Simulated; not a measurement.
**Run report: Lr⁺, atomic calculation**

- system: Lr⁺, configuration [Rn] 5f14 7s2.
- method: Dirac Kohn-Sham, PBE, spin-unpolarised, spherical densities, point nucleus (a radial solver)

## What the run reported

- outcome: converged
- total energy: −37785.2082 hartree
- kinetic energy: 50255.2645 hartree
- electron–nucleus energy: −101257.8243 hartree
- Hartree energy: 13812.6775 hartree
- exchange–correlation energy: −595.326029 hartree
- radius at density 0.001 e/bohr³: 4.18 bohr
- SCF iterations: 15
- hardware: 1 thread of Arm Neoverse V2, 23 GiB of memory available, shared host

## What is odd here

A numerical setting was moved from its usual value: mesh end rmax = 5. The program ran to the end. Its total energy differs from that of the same run with the usual input (−37785.32775 hartree) by +0.12 hartree, so its numbers aren't those of the free atom or ion.

## Input
```
Z 103
configuration [Rn] 5f14 7s2
relativity Dirac
functional pbe,pbe
spin unpolarised
j_filling energy
nucleus point
c 137.035999084
mesh_end 5
max_iterations 71
```

Energies in input and log are in hartree, lengths in bohr.

Launched within a batch (the task file carries these settings):
```bash
python <driver script> task.json out
```

## Log
```
1s1/2   1   2.0000       -5654.02152614
2s1/2   1   2.0000       -1104.63530795
2p1/2   1   2.0000       -1067.90756976
2p3/2   1   4.0000        -816.31036740
3s1/2   1   2.0000        -288.53125986
3p1/2   1   2.0000        -272.04155047
3p3/2   1   4.0000        -212.36269843
3d3/2   1   4.0000        -187.87262568
3d5/2   1   6.0000        -176.72198390
4s1/2   1   2.0000         -78.27474779
4p1/2   1   2.0000         -70.64706312
4p3/2   1   4.0000         -54.23174235
4d3/2   1   4.0000         -42.63719798
4d5/2   1   6.0000         -39.78619803
4f5/2   1   6.0000         -24.50939320
4f7/2   1   8.0000         -23.70363339
5s1/2   1   2.0000         -18.47171209
5p1/2   1   2.0000         -15.28517700
5p3/2   1   4.0000         -10.92672748
5d3/2   1   4.0000          -6.37762550
5d5/2   1   6.0000          -5.74195159
5f5/2   1   6.0000          -0.69937852
5f7/2   1   8.0000          -0.60209924
6s1/2   1   2.0000          -2.81727224
6p1/2   1   2.0000          -1.85248956
6p3/2   1   4.0000          -1.17541127
7s1/2   1   2.0000          -0.32559770
Etot -37785.2082263147
Ekin 50255.26454234623
Encl -101257.82426168621
Eh 13812.677522177692
Exc -595.3260291524132
err 1.744476191726086e-08
it 15
```

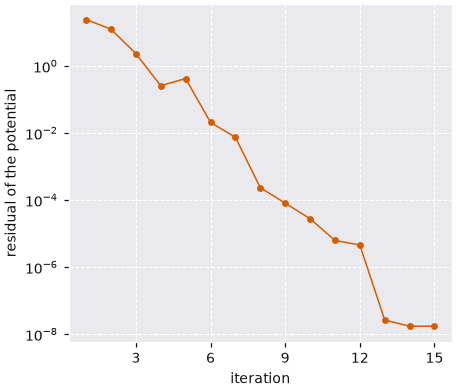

**Figure 1.** Convergence: residual of the potential against the iteration. The residual falls almost steadily, with no more than small rises or pauses. It goes from 24 to 1.7×10⁻⁸ in 15 steps.

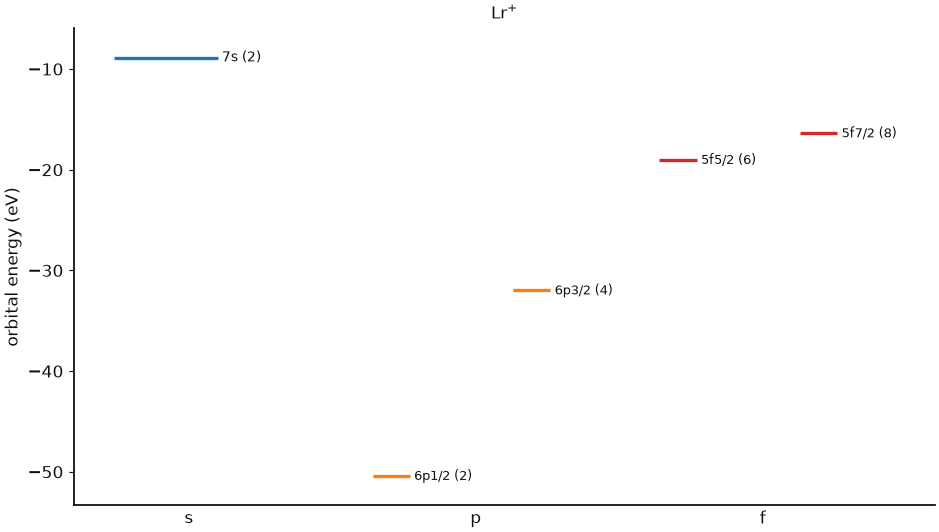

**Figure 2.** The outer levels are drawn by angular momentum (occupations in brackets, the lower j at the left of each column). They are the filled levels of this odd run. The highest occupied level is 7s at −8.86 eV. From the top down the occupied levels run 7s (−8.86 eV), 5f7/2 (−16.4 eV), 5f5/2 (−19.0 eV), 6p3/2 (−32.0 eV), 6p1/2 (−50.4 eV). Spin-orbit splittings: 5f 2.65 eV, 6p 18.4 eV.

Of two timed runs behind this, the shorter took 0.19 s of wall time and the longer 0.21 s, on one thread of Arm Neoverse V2. The machines were shared, so the times are rough.
